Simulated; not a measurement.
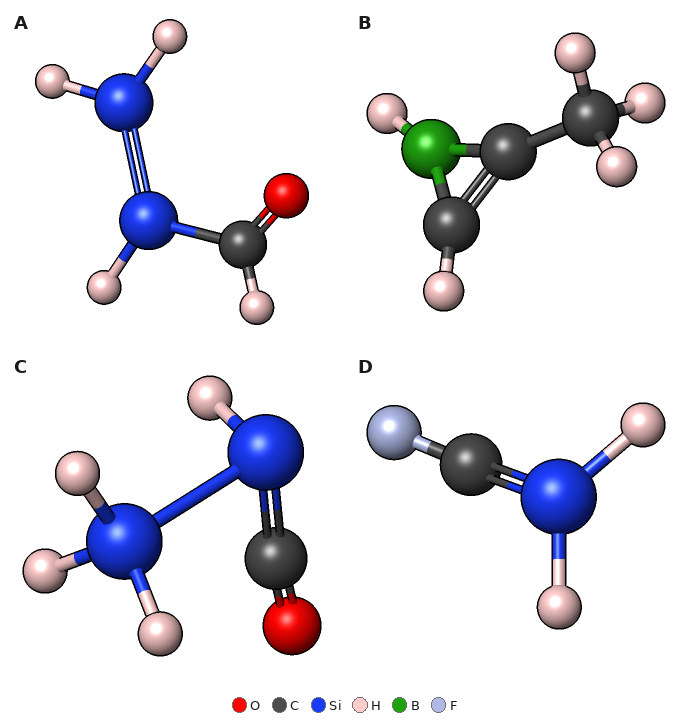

Simulated data, not a measurement (program: the program).

```xyz
8
charge 0, multiplicity 1
O    -2.1699    0.7949   -0.0954
C    -1.1144    1.3732   -0.1482
Si    0.5646    0.4993    0.0607
Si    0.6539   -1.6400    0.1169
H    -1.0873    2.4746   -0.3189
H     1.7726    1.3409   -0.1088
H     1.9361   -2.3657    0.2467
H    -0.5556   -2.4772    0.2470
```

Which panel shows the molecule in this file?

Answer. A. The file holds CH4OSi2, `O=C[SiH]=[SiH2]`.

Time and hardware: 4 timed runs behind this (inputs of 5 to 9 atoms) took 2.7 to 71 s of wall time each, on 2 threads of Arm Neoverse V1 or Intel Xeon 6975P-C. The hosts were shared with other jobs. The program was a development build.
